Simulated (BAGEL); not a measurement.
# GeH2SO (SMILES [OH][Ge][SH]): B3LYP/def2-SVPD (density fitting with qzvpp-jkfit)

What is the energy change on altering one bond length of GeH2SO at B3LYP/def2-SVPD (density fitting with qzvpp-jkfit)? 

Program for the calculation: BAGEL 1.2.2.

2 further runs of the same task are left out: 2 set aside as unsound or not needed.

## 1. The structure to begin with

GeH2SO has 5 atoms, charge 0, and is taken as a singlet. SMILES: `[OH][Ge][SH]`. The shape is that of a PBE0-D4/def2-TZVP optimisation. This is one conformer, not always the lowest.

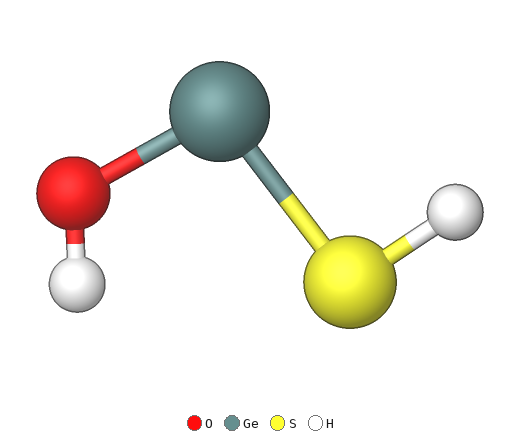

The structure, seen from a chosen angle (oxygen red, germanium teal, sulfur yellow, hydrogen white).

## 2. A single-point energy at B3LYP/def2-SVPD (density fitting with qzvpp-jkfit)

Input file job.json:

```json
{ "bagel": [

{
  "title": "molecule",
  "basis": "def2-svpd.json",
  "df_basis": "qzvpp-jkfit",
  "angstrom": true,
  "geometry": [
    { "atom": "O", "xyz": [      -1.346000,      -1.001300,       0.399800 ] },
    { "atom": "Ge", "xyz": [      -0.897400,       0.628900,      -0.164200 ] },
    { "atom": "S", "xyz": [       1.343300,       0.336500,      -0.206300 ] },
    { "atom": "H", "xyz": [      -0.632500,      -1.625200,       0.561400 ] },
    { "atom": "H", "xyz": [       1.582700,       1.587400,      -0.632100 ] }
  ]
},

{
  "title": "ks",
  "xc_func": "b3lyp"
},

{
  "title": "print",
  "file": "orbitals.molden",
  "orbitals": true
}

]}
```

The basis set def2-SVPD is read from a file made from the Basis Set Exchange's data (not shown).

The run is started by

```console
$ BAGEL_NUM_THREADS=1 BAGEL job.json > job.out
```

The program printed:

```text
* using 1 threads per process

  ===============================================================
  ===============================================================

  *** Geometry ***

  { "atom" : "O", "xyz" : [     -2.543571,     -1.892183,      0.755513 ] },
  { "atom" : "Ge", "xyz" : [     -1.695840,      1.188449,     -0.310293 ] },
  { "atom" : "S", "xyz" : [      2.538469,      0.635893,     -0.389850 ] },
  { "atom" : "H", "xyz" : [     -1.195252,     -3.071183,      1.060892 ] },
  { "atom" : "H", "xyz" : [      2.990870,      2.999751,     -1.194496 ] },

  Number of auxiliary basis functions:      507

  Since a DF basis is specified, we compute 2- and 3-index integrals:
    o Being stored without compression. Storage requirement is 0.044 GB

  Number of basis functions:      104
  Number of electrons      :       58

    * METHOD: MOLECULE                             1.83

  *** Kohn-Sham DFT ***

    * Removing 7789 points whose weight is below 1.00e-10
    * Grid points: 66741

  === Nuclear Repulsion ===
   246.1847235180

       - DIIS with orbital gradients will be used.

  === KS iteration (b3lyp / def2-svpd.json) ===
      0      -2467.60085802          0.08979474           2.22
      1      -2266.34249205          0.18059317           2.22
      2      -2367.72027022          0.10913335           1.96
      3      -2439.97972762          0.13102022           1.10
      4      -2541.96798971          0.08706797           1.62
      5      -2464.34402422          0.15916247           1.95
      6      -2462.43008939          0.16281740           1.54
      7      -2533.26512308          0.20716499           1.43
      8      -2511.10348393          0.15789322           1.74
      9      -2548.53337710          0.05891729           1.47
     10      -2549.70418296          0.04871321           2.10
     11      -2551.18353865          0.01482336           1.91
     12      -2551.20977513          0.01387821           1.85
     13      -2551.30399006          0.00309959           2.08
     14      -2551.30929495          0.00067117           1.47
     15      -2551.30962238          0.00016543           1.78
     16      -2551.30963590          0.00005268           1.60
     17      -2551.30963714          0.00002636           1.62
     18      -2551.30963753          0.00000272           1.94
     19      -2551.30963753          0.00000125           1.67
     20      -2551.30963753          0.00000039           2.70
     21      -2551.30963753          0.00000011           2.50
     22      -2551.30963753          0.00000007           1.84
     23      -2551.30963753          0.00000002           1.92
     24      -2551.30963753          0.00000001           2.52
    * SCF iteration converged.

    * Permanent dipole moment:
           (   -0.155069,    -0.325719,     0.116429) a.u.

    * METHOD: KS                                  48.80

    * METHOD: PRINT                                0.10

  ===============================================================
```

It took 52 s on 1 thread of Intel Xeon at 2.50GHz (Skylake/Cascade Lake), shared host; peak memory 0.37 GiB.

## 3. The distorted shape

Input file input.json:

```json
{ "bagel": [

{
  "title": "molecule",
  "basis": "def2-svpd.json",
  "df_basis": "qzvpp-jkfit",
  "angstrom": true,
  "geometry": [
    { "atom": "O", "xyz": [      -1.916824,      -0.502159,       0.270515 ] },
    { "atom": "Ge", "xyz": [      -1.468224,       1.128041,      -0.293485 ] },
    { "atom": "S", "xyz": [       0.772476,       0.835641,      -0.335585 ] },
    { "atom": "H", "xyz": [      -0.632500,      -1.625200,       0.561400 ] },
    { "atom": "H", "xyz": [       1.011876,       2.086541,      -0.761385 ] }
  ]
},

{
  "title": "ks",
  "xc_func": "b3lyp"
},

{
  "title": "print",
  "file": "orbitals.molden",
  "orbitals": true
}

]}
```

The basis set def2-SVPD is read from a file made from the Basis Set Exchange's data (not shown).

The run is started by

```console
$ BAGEL_NUM_THREADS=1 BAGEL input.json > input.out
```

The program printed:

```text
* using 1 threads per process

  ===============================================================
  ===============================================================

  *** Geometry ***

  { "atom" : "O", "xyz" : [     -3.622272,     -0.948943,      0.511199 ] },
  { "atom" : "Ge", "xyz" : [     -2.774541,      2.131689,     -0.554606 ] },
  { "atom" : "S", "xyz" : [      1.459768,      1.579133,     -0.634164 ] },
  { "atom" : "H", "xyz" : [     -1.195252,     -3.071183,      1.060892 ] },
  { "atom" : "H", "xyz" : [      1.912169,      3.942991,     -1.438809 ] },

  Number of auxiliary basis functions:      507

  Since a DF basis is specified, we compute 2- and 3-index integrals:
    o Being stored without compression. Storage requirement is 0.044 GB

  Number of basis functions:      104
  Number of electrons      :       58

    * METHOD: MOLECULE                             1.99

  *** Kohn-Sham DFT ***

    * Removing 7252 points whose weight is below 1.00e-10
    * Grid points: 67278

  === Nuclear Repulsion ===
   242.6739520425

       - DIIS with orbital gradients will be used.

  === KS iteration (b3lyp / def2-svpd.json) ===
      0      -2468.60039366          0.08820556           2.91
      1      -2268.29406932          0.17024134           2.61
      2      -2368.72522770          0.10858499           2.80
      3      -2469.75512429          0.14295309           1.82
      4      -2542.61411699          0.08048081           2.25
      5      -2463.68838147          0.16368831           1.88
      6      -2463.52418134          0.16202503           1.72
      7      -2466.60959819          0.15920242           2.47
      8      -2518.17175604          0.14380756           2.21
      9      -2548.28954145          0.05677449           2.32
     10      -2549.04524613          0.05294324           1.74
     11      -2550.89620142          0.02129094           2.30
     12      -2550.46642744          0.03868978           2.27
     13      -2551.11166857          0.01038891           2.21
     14      -2551.17277056          0.00208809           2.57
     15      -2551.17504350          0.00069152           2.55
     16      -2551.17533255          0.00020197           2.37
     17      -2551.17535101          0.00008788           1.88
     18      -2551.17535123          0.00008673           1.96
     19      -2551.17535624          0.00001093           1.61
     20      -2551.17535632          0.00000462           2.47
     21      -2551.17535632          0.00000467           2.82
     22      -2551.17535633          0.00000128           2.58
     23      -2551.17535633          0.00000100           2.24
     24      -2551.17535633          0.00000022           2.67
     25      -2551.17535633          0.00000024           2.40
     26      -2551.17535633          0.00000005           1.84
     27      -2551.17535633          0.00000002           1.92
     28      -2551.17535633          0.00000001           1.93
     29      -2551.17535633          0.00000001           1.25
    * SCF iteration converged.

    * Permanent dipole moment:
           (   -0.332949,    -0.492624,     0.182242) a.u.

    * METHOD: KS                                  68.82

    * METHOD: PRINT                                0.05

  ===============================================================
```

Run time: 72 s. Hardware: 1 thread of Intel Xeon at 2.50GHz (Skylake/Cascade Lake), shared host; peak memory 0.37 GiB.

## 4. Summary of results

Level: B3LYP/def2-SVPD (density fitting with qzvpp-jkfit).

| quantity | value |
| --- | --- |
| first shape: total energy | -2551.30964 Eh |
| first shape: dipole moment | 0.96 D |
| first shape: HOMO energy | -7.29 eV |
| first shape: LUMO energy | -2.31 eV |
| first shape: HOMO–LUMO gap | 4.98 eV |
| distorted shape: total energy | -2551.17536 Eh |
| distorted shape: dipole moment | 1.58 D |
| distorted shape: HOMO energy | -7.39 eV |
| distorted shape: LUMO energy | -4.01 eV |
| distorted shape: HOMO–LUMO gap | 3.38 eV |
| energy change with the O1–H4 bond stretched from 0.961 to 1.731 Å | 3.654 eV |

What this shows: One bond (distorted shape) is far stretched, which a spin-restricted single reference describes badly; a broken-symmetry solution may lie lower. With the O1–H4 bond stretched from 0.961 to 1.731 Å the energy rises by 3.65 eV (353 kJ/mol). The first shape isn't relaxed at this level, so the change isn't measured from a minimum. A restricted reference can't describe the breaking bond well at this length.
